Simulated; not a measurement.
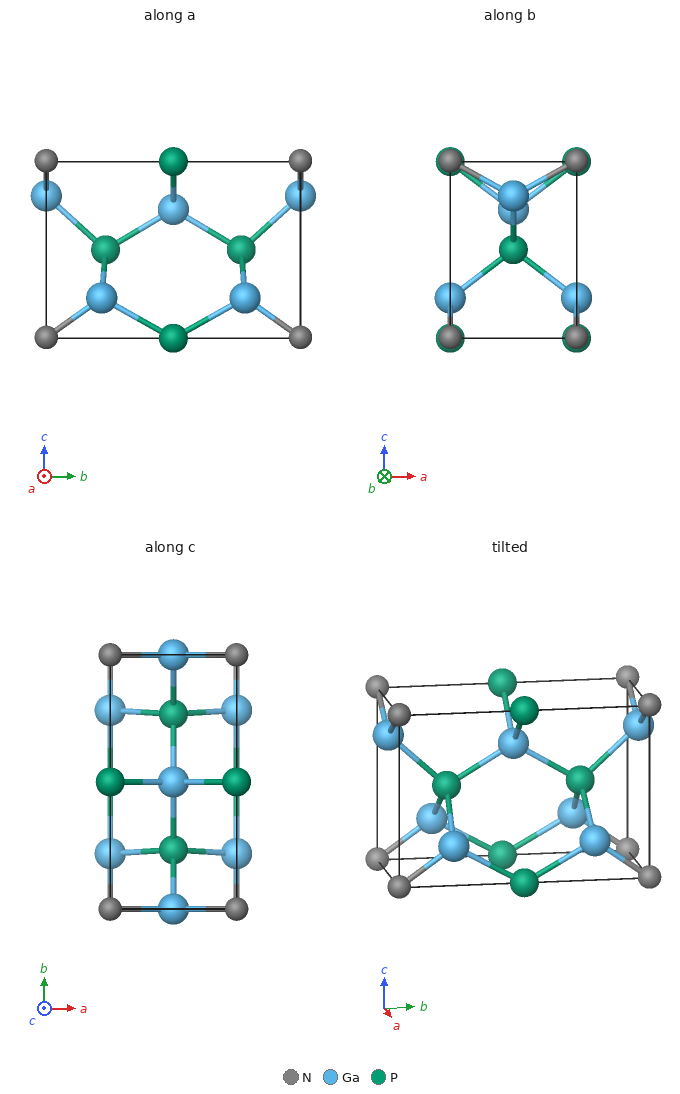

Shown here is a ball-and-stick view of the crystal, taken along the a axis, along the b axis, along the c axis and slightly off an axis. The conventional unit cell is drawn as a box.

Lattice parameters: a = 3.6942 Å, b = 7.4310 Å, c = 5.1643 Å, α = 90.000°, β = 90.000°, γ = 90.000°.

Question: Reconstruct the structure as a CIF with its space group and independent sites, with free fractional coordinates to two decimals.

Answer:
```cif
data_structure
_symmetry_space_group_name_H-M 'P m m 2'
_symmetry_Int_Tables_number 25
_cell_length_a 3.6942
_cell_length_b 7.4310
_cell_length_c 5.1643
_cell_angle_alpha 90.000
_cell_angle_beta 90.000
_cell_angle_gamma 90.000
_cell_volume 141.77
loop_
_atom_site_label
_atom_site_type_symbol
_atom_site_symmetry_multiplicity
_atom_site_Wyckoff_symbol
_atom_site_fract_x
_atom_site_fract_y
_atom_site_fract_z
_atom_site_occupancy
N1 N 1 a 0.00 0.00 0.01 1
Ga1 Ga 1 c 0.50 0.00 0.81 1
P1 P 2 h 0.50 0.77 0.50 1
Ga2 Ga 2 g 0.00 0.78 0.23 1
P2 P 1 b 0.00 0.50 0.00 1
Ga3 Ga 1 d 0.50 0.50 0.73 1
```

The structure comes from a structure type filled with these elements by a generator (whether the compound takes this form wasn't checked). Earlier steps of the study may have refined or changed the cell and positions. An electronic-structure calculation with the program was run on it.
